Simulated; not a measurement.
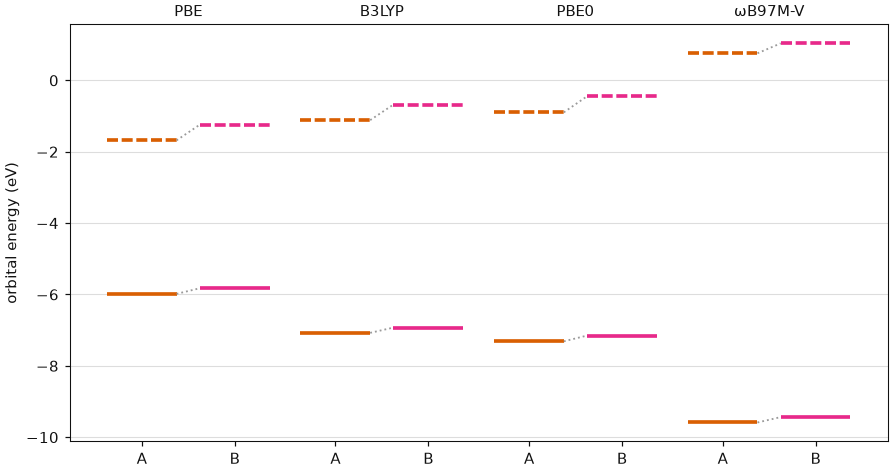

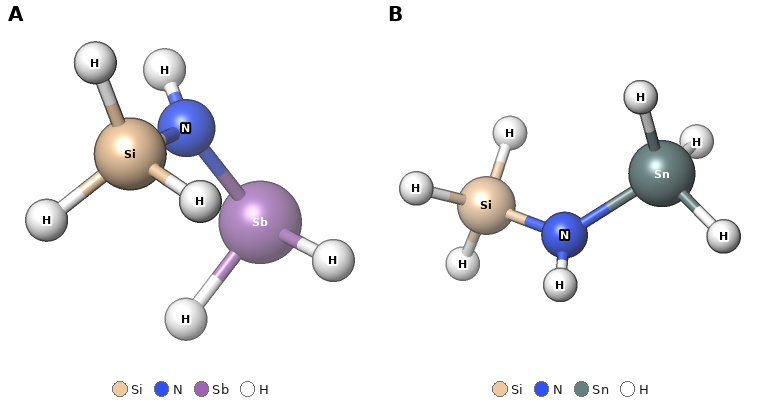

One change: A, SiSbNH₆ (SMILES [SiH3][NH][SbH2]), becomes B, SnSiNH₇ (SMILES [SiH3][NH][SnH3]). SbH₂ on N is replaced by SnH₃. HOMO (solid) and LUMO (dashed) computed in def2-TZVPP at PBE0-D4/def2-TZVP geometries, both minima by their frequencies, gas phase. Empty levels above zero depend strongly on the basis.

What does the change do to HOMO and LUMO?

Answer. PBE: the HOMO rises by 0.16 eV, the LUMO rises by 0.44 eV, and the separation goes from 4.30 to 4.58 eV. B3LYP: the HOMO rises by 0.15 eV, the LUMO rises by 0.44 eV, and the separation goes from 5.96 to 6.25 eV. PBE0: the HOMO rises by 0.16 eV, the LUMO rises by 0.45 eV, and the separation goes from 6.42 to 6.71 eV. ωB97M-V: the HOMO rises by 0.15 eV, the LUMO rises by 0.28 eV, and the separation goes from 10.35 to 10.47 eV.

Do the functionals agree on the effect?

Answer. They agree on the direction for both levels; the HOMO shift lies between 0.15 and 0.16 eV and the LUMO shift between 0.28 and 0.45 eV, while the separations themselves differ by up to 6.0 eV between functionals.

Known limits of this run: core potentials past krypton; spin-orbit coupling is left out, and with Sn and Sb it can shift these values.
